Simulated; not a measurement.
# Gate voltage at the highest density: 2H-TiBr2 monolayer

A layer charged from one gate needs a voltage that grows with the carrier density; the slope is e over the total capacitance.

**Method.** Plane waves with PAW datasets (the program's set soft_2), PBE-D3(BJ); isolated slab, charged sheet 4 Å from the outer atoms behind model barriers, atoms held, Fermi-Dirac smearing of 0.05 eV. The voltage is that of the gate against the layer's Fermi level, from the uncharged case, which has a gap of 0.80 eV.

```
  run  added electrons (10¹³ per cm²)  gate voltage (V)
run 1                           −1.00             −0.88
run 2                           −2.00             −1.50
run 3                           −4.00             −2.72
run 4                           −7.00             −4.52
run 5                          −11.00                 ?
```

**Question.** What value belongs in the row marked “?”, and how far can the other rows tell?

A least-squares line through the 4 rows shown has slope 0.6062 and intercept −0.2833; no row lies more than 0.01 V off it. The capacitance is 1.602/0.6062 = 2.64 µF/cm², against 2.21 µF/cm² for plates 4 Å apart in vacuum; it is the larger, as where the added charge has its centre outside the outer atoms (not examined here). The intercept is mostly the shift of the Fermi level from inside the gap to the band edge. At −11.00 it gives 0.6062 × (−11.00) + (−0.2833) = −6.95 V, beyond the rows fitted. Rounding and scatter of the rows alone allow about ±0.030 V there.

The run itself gives −6.91 V: a miss of +0.04 V, or 0.6 % of the value. The capacitance rises a little towards the highest density.

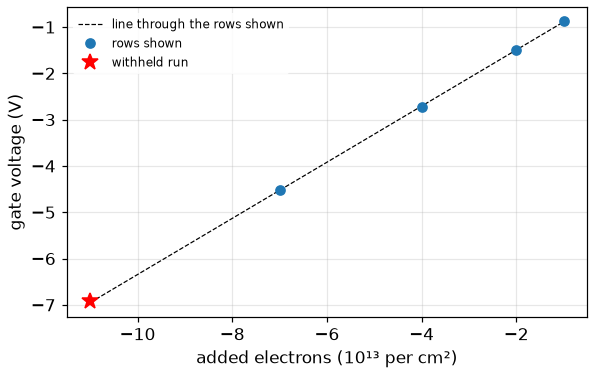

The fit and the withheld run.

Caveats: The gates are model sheets, not atoms, and low densities sample few k-points.

Wall times in the study that this comes from, which may hold more runs than are used here (PBE-D3(BJ), TiBr2, 3 atoms, cutoff 420 eV), all on 4 threads of AMD EPYC 7R13 (Zen 3), shared host:

| run | charge | k-mesh | wall time |
| --- | --- | --- | --- |
| cell relaxation | 0 | 12×12×1 | 16 s |
| SCF, bands and DOS | 0 | 36×36×1 | 21 s |
| SCF | +0.010144 | 36×36×1 | 23 s |
| SCF | +0.020287 | 36×36×1 | 23 s |
| SCF | +0.040574 | 36×36×1 | 22 s |
| SCF | +0.071005 | 36×36×1 | 23 s |
| SCF | +0.11158 | 36×36×1 | 22 s |
| SCF, bands and DOS | -0.020287 | 36×36×1 | 24 s |
| SCF, bands and DOS | -0.060862 | 36×36×1 | 23 s |

[Logs are printed without paths, hosts, clocks, repeated set-up lines and the standing remarks that a program may print on its own settings, such as how far it seeks lower states.]
